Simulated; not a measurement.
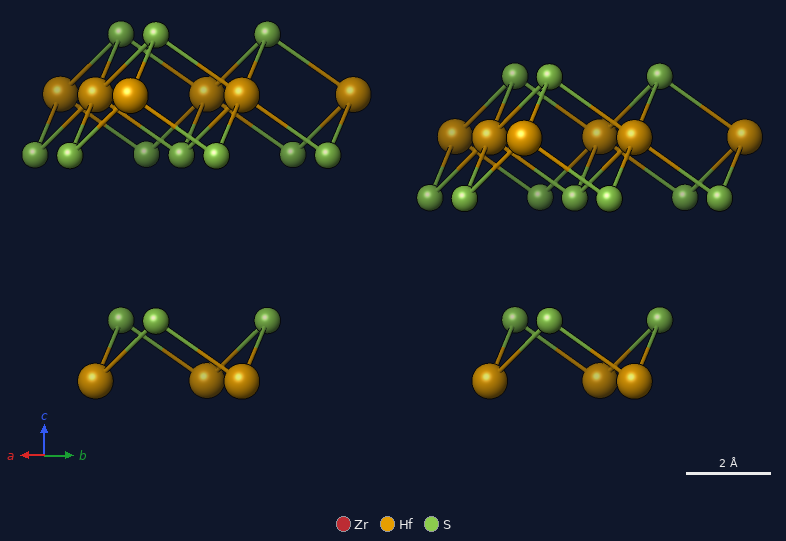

Two geometries of solid Hf$_{3}$ZrS$_{8}$ (a generated structure, set up in P-3m1), drawn at one scale. One is the start of a relaxation, the other its converged end. Style: ball-and-stick. Shown: the atoms within 5.0 Å of the atom that moves most (axes of the cell of the calculation), from a free direction.

Level of theory: DFT PBE, scalar-relativistic, plane waves, PAW. Settings: plane-wave cutoff 420 eV; k-point mesh 12 × 12 × 2; occupations gaussian; smearing width 0.02 eV; no spin polarisation; cell and atoms relaxed; force threshold 0.01 eV/Å; at most 80 steps.

Q: Which one is relaxed?

A: The left one is the relaxed one. The energy falls by 18.4 meV per atom in 8 accepted moves (10 points after the start). The largest force component goes from 0.19 to 0.004 eV/Å. The pressure goes from 2.43 to 0.00 GPa. The SCF was repeated twice at an unchanged geometry on a basis and grid sized afresh for the cell, which shifted the energy by 1.0 meV per atom at most. The largest moves relative to the cell, 0.28 Å, are those of S atoms. Largest moves by element: S 0.28 Å, Hf 0.02 Å. Zr stays in place. Cell: a = b 3.619 → 3.660 Å (+1.1 %), c 23.332 → 27.335 Å (+17.2 %). Volume +19.8 %. Near-neighbour distances that change, for instance: Hf–S 2.545 → 2.559 Å. The space group stays P-3m1 (No. 164).

Limits of the set-up: without a dispersion correction the spacing of layers or molecules that only dispersion holds together is unreliable.

Cost: the PBE cell relaxation behind this (12 atoms in its input) needed 30 min of wall time on one thread of Intel Xeon at 2.5 GHz (Skylake/Cascade Lake), with a peak memory of 1 GiB. Launch command: `dft run input.yaml --threads 1 --pin off --max-ram 2560MiB --backend cpu --events-out ev --progress --plain --runs-dir out`. The host was shared, so the time is rough. The program was a development build.
